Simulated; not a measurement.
# States layer by layer in InCl₃ bilayer

The density of states of InCl₃ bilayer, projected onto the atoms of each layer (PBE-D3(BJ), 12 × 12 k-points in the plane). Symbols along the top name the layers, the dashed line is the valence edge. The brightest or darkest 1 % of values share one colour.

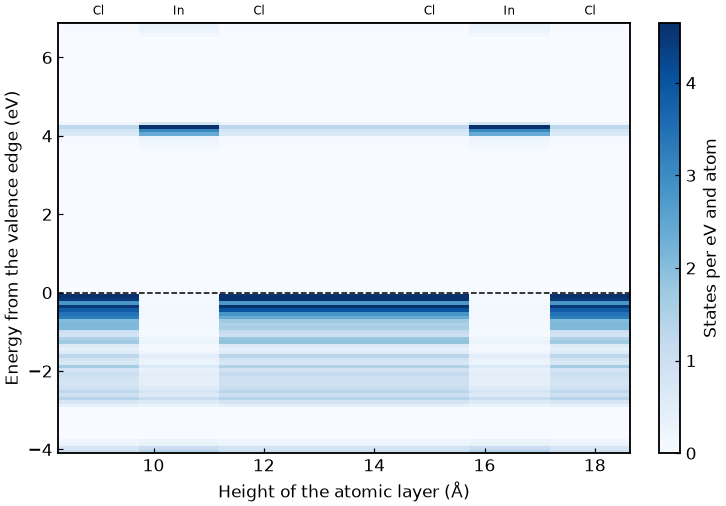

On this mesh of k-points the gap is 3.69 eV, and no layer has states in it. In the top 1 eV of the valence band the Cl layers at 9.0 and 17.9 Å have the most states per atom (2.94 per eV), in the lowest 1 eV of the conduction band the In layers at 10.5 and 16.5 Å (0.98). Spin–orbit coupling is left out. Whether such a sheet can be made isn't tested here.

Unless a measurement is named, the values are calculated.

Measured cost: 2.9 min on 4 threads of Arm Neoverse V1, shared host (SCF, bands and DOS, PBE-D3(BJ), InCl3, 16 atoms, k-mesh 12×12×1, cutoff 420 eV).
